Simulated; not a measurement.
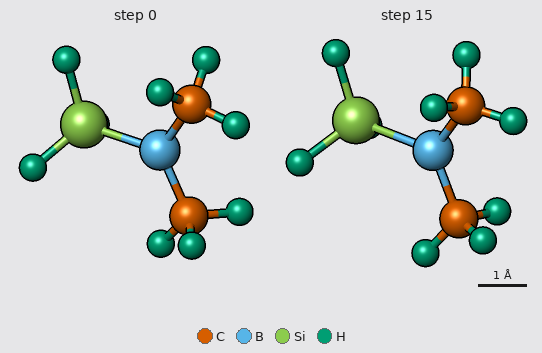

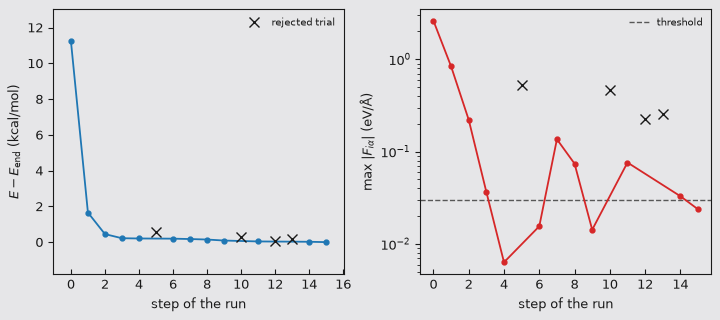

First and last geometry of a relaxation of C$_{2}$H$_{9}$BSi (coarse preliminary run), with the history of the run. A ball-and-stick model, seen from a free direction.

The start comes from a force field.

The calculation used an electronic-structure code, RKS PBE-D4/def2-SVP. (force threshold 0.03 eV/Å; at most 200 steps)

What do the curves and the structures tell?

Answer. It converged. The largest move after the best rigid fit is that of an H atom, 0.45 Å. By element the largest moves are H 0.45 Å, Si 0.18 Å, C 0.11 Å, B 0.07 Å. Near-neighbour distances that change, for instance: B–Si 1.894 → 2.042 Å, H–Si 1.430 → 1.513 Å, H–Si 1.593 → 1.513 Å, C–H 1.160 → 1.108 Å. Among the angles between lasting bonds that change: B–C–H 112.5° → 104.4°, B–C–H 110.9° → 103.7°, B–C–H 111.2° → 116.7°. Among other motions, groups turn about B–C by about 25°. The energy falls by 11.3 kcal/mol in 11 accepted moves (15 points after the start). The largest force component goes from 2.6 to 0.024 eV/Å. The line search rejected the trial steps at points 5, 10, 12, 13 of the run, counted from 0. The forces were under the threshold at step 4 (counted from 0), but the run went on from there. The run took about 70 core-seconds on a shared host.
